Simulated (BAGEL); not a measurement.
**CH5GaO2 (SMILES [CH3][Ga]([OH])[OH]): HF/cc-pVDZ (density fitting with cc-pvqz-jkfit)**

Aim: the energy change on altering one bond length of CH5GaO2 at HF/cc-pVDZ (density fitting with cc-pvqz-jkfit), from 2 runs. 

The calculation is run with BAGEL 1.2.2.

2 further runs of the same task are left out: 1 that didn't finish, 1 set aside as unsound or not needed.

## 1. The molecule

CH5GaO2 has 9 atoms, charge 0, and is taken as a singlet. SMILES: `[CH3][Ga]([OH])[OH]`. The shape is that of a PBE0-D4/def2-TZVP optimisation. This is one conformer, not always the lowest.

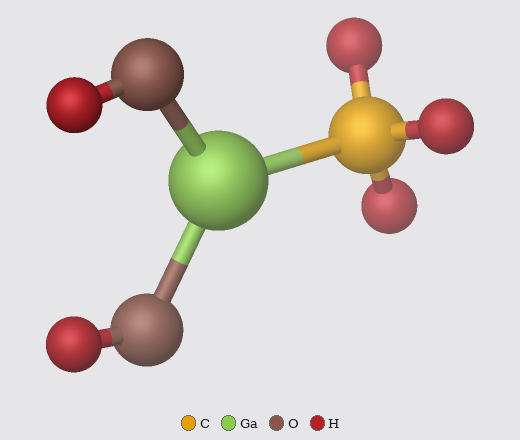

Viewed from a chosen angle; carbon amber, gallium green, oxygen brown, hydrogen red.

## 2. The energy at HF/cc-pVDZ (density fitting with cc-pvqz-jkfit)

input.json reads:

```json
{ "bagel" : [

{
  "title" : "molecule",
  "basis" : "cc-pvdz.json",
  "df_basis" : "cc-pvqz-jkfit",
  "angstrom" : true,
  "geometry" : [
    { "atom" : "C", "xyz" : [    0.139500,    0.740600,   -1.385600 ] },
    { "atom" : "Ga", "xyz" : [   -0.022300,   -0.180400,    0.314900 ] },
    { "atom" : "O", "xyz" : [    0.237900,   -1.947500,    0.443200 ] },
    { "atom" : "O", "xyz" : [   -0.435700,    0.706800,    1.814800 ] },
    { "atom" : "H", "xyz" : [    0.259800,    0.024500,   -2.197900 ] },
    { "atom" : "H", "xyz" : [    1.005300,    1.404900,   -1.368100 ] },
    { "atom" : "H", "xyz" : [   -0.746600,    1.349900,   -1.568800 ] },
    { "atom" : "H", "xyz" : [    0.141200,   -2.314500,    1.323600 ] },
    { "atom" : "H", "xyz" : [   -0.490700,    0.169600,    2.607000 ] }
  ]
},
{
  "title" : "hf"
},
{
  "title" : "print",
  "file" : "orbitals.molden",
  "orbitals" : true
}

]}
```

The basis set cc-pVDZ is read from a file made from the Basis Set Exchange's data (not shown).

Started as:

```
$ BAGEL_NUM_THREADS=1 BAGEL input.json > input.out
```

The program printed:

```text
* using 1 threads per process

  ===============================================================
  ===============================================================

  *** Geometry ***

  { "atom" : "C", "xyz" : [      0.263617,      1.399531,     -2.618405 ] },
  { "atom" : "Ga", "xyz" : [     -0.042141,     -0.340907,      0.595075 ] },
  { "atom" : "O", "xyz" : [      0.449566,     -3.680242,      0.837527 ] },
  { "atom" : "O", "xyz" : [     -0.823354,      1.335658,      3.429475 ] },
  { "atom" : "H", "xyz" : [      0.490951,      0.046298,     -4.153429 ] },
  { "atom" : "H", "xyz" : [      1.899742,      2.654876,     -2.585334 ] },
  { "atom" : "H", "xyz" : [     -1.410870,      2.550941,     -2.964602 ] },
  { "atom" : "H", "xyz" : [      0.266829,     -4.373771,      2.501241 ] },
  { "atom" : "H", "xyz" : [     -0.927289,      0.320498,      4.926516 ] },

  Number of auxiliary basis functions:      791

  Since a DF basis is specified, we compute 2- and 3-index integrals:
    o Being stored without compression. Storage requirement is 0.056 GB

  Number of basis functions:       94
  Number of electrons      :       58

    * METHOD: MOLECULE                             1.05

  *** RHF ***

  === Nuclear Repulsion ===
   287.7437801815

      * DIIS with orbital gradients will be used.

  === RHF iteration (cc-pvdz.json) ===
      0      -2113.40906432          0.01975577           0.22
      1      -2113.63588187          0.01387262           0.23
      2      -2113.79195256          0.00129899           0.23
      3      -2113.79350488          0.00052117           0.22
      4      -2113.79370304          0.00007007           0.29
      5      -2113.79370967          0.00001655           0.22
      6      -2113.79371015          0.00000480           0.22
      7      -2113.79371020          0.00000164           0.22
      8      -2113.79371021          0.00000069           0.22
      9      -2113.79371021          0.00000020           0.22
     10      -2113.79371021          0.00000009           0.24
     11      -2113.79371021          0.00000003           0.22
     12      -2113.79371021          0.00000001           0.21
    * SCF iteration converged.

    * Permanent dipole moment:
           (    0.019842,     0.137639,    -0.267520) a.u.

    * METHOD: HF                                   3.40

    * METHOD: PRINT                                0.02

  ===============================================================
```

It took 4.8 s on 1 thread of Intel Xeon Platinum 8259CL at 2.50GHz (Skylake/Cascade Lake), shared host; peak memory 0.21 GiB.

## 3. The distorted shape, same level

job.json reads:

```json
{ "bagel" : [

{
  "title" : "molecule",
  "basis" : "cc-pvdz.json",
  "df_basis" : "cc-pvqz-jkfit",
  "angstrom" : true,
  "geometry" : [
    { "atom" : "C", "xyz" : [    0.121452,    0.848032,   -1.263735 ] },
    { "atom" : "Ga", "xyz" : [   -0.040348,   -0.072968,    0.436765 ] },
    { "atom" : "O", "xyz" : [    0.219852,   -1.840068,    0.565065 ] },
    { "atom" : "O", "xyz" : [   -0.453748,    0.814232,    1.936665 ] },
    { "atom" : "H", "xyz" : [    0.259800,    0.024500,   -2.197900 ] },
    { "atom" : "H", "xyz" : [    0.987252,    1.512332,   -1.246235 ] },
    { "atom" : "H", "xyz" : [   -0.764648,    1.457332,   -1.446935 ] },
    { "atom" : "H", "xyz" : [    0.123152,   -2.207068,    1.445465 ] },
    { "atom" : "H", "xyz" : [   -0.508748,    0.277032,    2.728865 ] }
  ]
},
{
  "title" : "hf",
  "charge" : 0
},
{
  "title" : "print",
  "file" : "orbitals.molden",
  "orbitals" : true
}

]}
```

The basis set cc-pVDZ is read from a file made from the Basis Set Exchange's data (not shown).

Started as:

```
$ BAGEL_NUM_THREADS=1 BAGEL job.json > job.out
```

The program printed:

```text
* using 1 threads per process

  ===============================================================
  ===============================================================

  *** Geometry ***

  { "atom" : "C", "xyz" : [      0.229511,      1.602548,     -2.388113 ] },
  { "atom" : "Ga", "xyz" : [     -0.076247,     -0.137890,      0.825366 ] },
  { "atom" : "O", "xyz" : [      0.415460,     -3.477225,      1.067818 ] },
  { "atom" : "O", "xyz" : [     -0.857459,      1.538675,      3.659766 ] },
  { "atom" : "H", "xyz" : [      0.490951,      0.046298,     -4.153429 ] },
  { "atom" : "H", "xyz" : [      1.865636,      2.857893,     -2.355043 ] },
  { "atom" : "H", "xyz" : [     -1.444975,      2.753958,     -2.734311 ] },
  { "atom" : "H", "xyz" : [      0.232724,     -4.170754,      2.731533 ] },
  { "atom" : "H", "xyz" : [     -0.961394,      0.523515,      5.156807 ] },

  Number of auxiliary basis functions:      791

  Since a DF basis is specified, we compute 2- and 3-index integrals:
    o Being stored without compression. Storage requirement is 0.056 GB

  Number of basis functions:       94
  Number of electrons      :       58

    * METHOD: MOLECULE                             1.03

  *** RHF ***

  === Nuclear Repulsion ===
   286.9850918119

      * DIIS with orbital gradients will be used.

  === RHF iteration (cc-pvdz.json) ===
      0      -2113.39695102          0.01949937           0.22
      1      -2113.62133156          0.01392081           0.21
      2      -2113.77868800          0.00128802           0.21
      3      -2113.78031234          0.00051108           0.21
      4      -2113.78051245          0.00007390           0.23
      5      -2113.78052098          0.00002053           0.22
      6      -2113.78052175          0.00000599           0.21
      7      -2113.78052184          0.00000205           0.21
      8      -2113.78052185          0.00000086           0.21
      9      -2113.78052185          0.00000025           0.22
     10      -2113.78052185          0.00000011           0.22
     11      -2113.78052185          0.00000004           0.22
     12      -2113.78052185          0.00000001           0.21
    * SCF iteration converged.

    * Permanent dipole moment:
           (    0.026088,     0.113127,    -0.311243) a.u.

    * METHOD: HF                                   3.27

    * METHOD: PRINT                                0.02

  ===============================================================
```

Run time: 4.8 s. Hardware: 1 thread of Intel Xeon Platinum 8259CL at 2.50GHz (Skylake/Cascade Lake), shared host; peak memory 0.21 GiB.

## 4. What came out

Level: HF/cc-pVDZ (density fitting with cc-pvqz-jkfit).

```
                                                         quantity           value
                                        first shape: total energy  -2113.79371 Eh
                                       first shape: dipole moment          0.77 D
                                         first shape: HOMO energy       -11.97 eV
                                         first shape: LUMO energy         2.99 eV
                                       first shape: HOMO–LUMO gap        14.96 eV
                                    distorted shape: total energy  -2113.78052 Eh
                                   distorted shape: dipole moment          0.84 D
                                     distorted shape: HOMO energy       -11.96 eV
                                     distorted shape: LUMO energy         2.98 eV
                                   distorted shape: HOMO–LUMO gap        14.93 eV
energy change with the C1–H5 bond stretched from 1.090 to 1.253 Å        0.359 eV
```

**Reading.** With the C1–H5 bond stretched from 1.090 to 1.253 Å the energy rises by 0.36 eV (8.3 kcal/mol). The first shape isn't relaxed at this level, so the change isn't measured from a minimum.
